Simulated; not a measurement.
**Single-point calculation, with input and output: C₂H₇OSi**

The run: single-point calculation of C₂H₇OSi, multiplicity 2. Method and program: SVWN5/def2-SVP, UKS.

The geometry was optimised with B3LYP/def2-SVP.

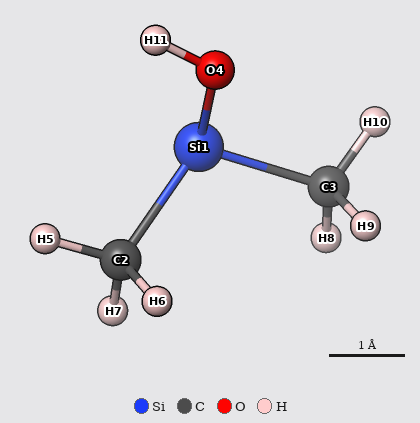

Figure 1. The input geometry (ball-and-stick view, seen at a tilt; atoms are numbered from 1 in the order of the input). Bond lengths as drawn: C–H 1.10 to 1.11 Å, C–Si 1.89 to 1.90 Å, H–O 0.96 Å and O–Si 1.69 Å.

Input file
```yaml
crystal:
  periodic: [false, false, false]
  atoms:
    - {symbol: Si, position_ang: [0.089087, 0.215785, -0.212288]}
    - {symbol: C, position_ang: [0.964944, 0.371561, 1.465386]}
    - {symbol: C, position_ang: [0.638303, -1.353384, -1.102389]}
    - {symbol: O, position_ang: [0.519539, 1.481168, -1.241471]}
    - {symbol: H, position_ang: [0.687159, 1.296813, 1.995355]}
    - {symbol: H, position_ang: [2.061064, 0.372954, 1.324994]}
    - {symbol: H, position_ang: [0.701729, -0.478420, 2.116205]}
    - {symbol: H, position_ang: [0.398928, -2.247859, -0.505411]}
    - {symbol: H, position_ang: [1.729907, -1.330433, -1.270466]}
    - {symbol: H, position_ang: [0.145341, -1.449833, -2.082056]}
    - {symbol: H, position_ang: [0.274040, 2.368378, -0.952820]}
basis:
  gaussian:
    orbitals: def2-SVP
magnetization:
  spin_polarized: true
  initial_magnetization: 1
hamiltonian:
  xc: {name: SVWN5}
```

Command:
```bash
dft run molecule.yaml --threads 8 --pin off --max-ram 17400MiB --events-out events.jsonl --progress --plain --runs-dir runs
```

Log
```
Functional definition: SVWN5
  name "SVWN5"
  exchange = slater_x
  correlation = vwn5_c
1061 factors; their error is unknown
mean field evaluation 1: about -12022.9287 eV, gradient 6.3e1 eV
mean field evaluation 2: about -11981.6917 eV, gradient 1.1e2 eV
mean field evaluation 4: about -12040.1442 eV, gradient 7.4e0 eV
mean field evaluation 8: about -12040.3973 eV, gradient 2.1e-1 eV
mean field evaluation 16: about -12040.3425 eV, gradient 8.4e-5 eV
mean field -12040.34245661 eV, -442.4744240433 hartree, gradient 2.6e-5 eV, S^2 0.750848; 0 other end points of the search recorded, 0 dependent functions left out
reference -12040.34248764 eV, -442.4744251836 hartree; 21, 20 occupied and 74, 75 virtual orbitals, 1061 factors
Total energy: -12040.34248764 eV, -442.4744251836 hartree
```

Summary

```csv
quantity,value
outcome,converged
total energy,−442.474425 hartree
basis functions,95
⟨S²⟩,0.751
SCF solution under orbital rotations,stable
hardware,"8 threads of Arm Neoverse V1, 24 GiB of memory available, shared host"
peak memory,0.14 GiB
```

Cost: the run behind this (11 atoms in its input) needed 0.42 s (wall time) on 8 threads of Arm Neoverse V1. The machine was shared, and the program was a development build.
